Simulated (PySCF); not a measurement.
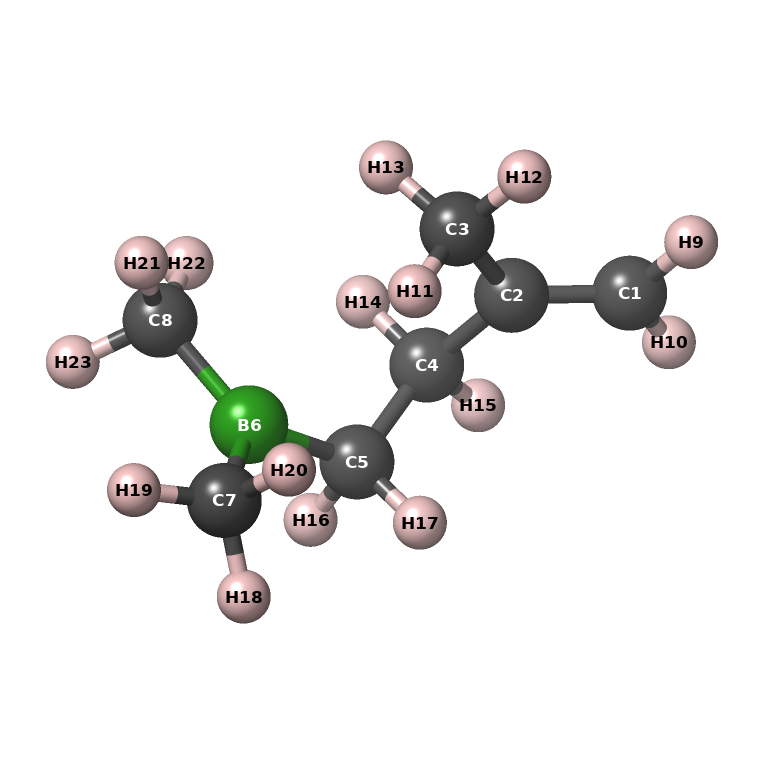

The geometry was computed by an optimisation with PBE0-D3(BJ)/def2-SVP. No frequency run is at hand to confirm it as a minimum. Electric field gradients from the ground-state density, PBE0/pcSseg-1 (PySCF 2.14.0), non-relativistic apart from any core potentials.

Give the largest field-gradient component, the quadrupole coupling constant and the asymmetry for 11B at B6 (Q = 40.59 mb), 2H at H9 (Q = 2.86 mb), 2H at H10 (Q = 2.86 mb), 2H at H11 (Q = 2.86 mb), 2H at H12 (Q = 2.86 mb).

```
atom  V_zz (a.u.)  e²qQ/h (MHz)     η
  B6        0.588          5.61  0.01
  H9        0.307         0.207  0.07
 H10        0.307         0.207  0.07
 H11        0.288         0.194  0.03
 H12        0.295         0.198  0.03
```

The PBE0/pcSseg-1 NMR shielding run behind this (23 atoms in its input) took 2.5 min (wall time) on one thread of Intel Xeon at 2.5 GHz, with a peak memory of 0.99 GiB. The host was shared with other jobs, which can slow a run.
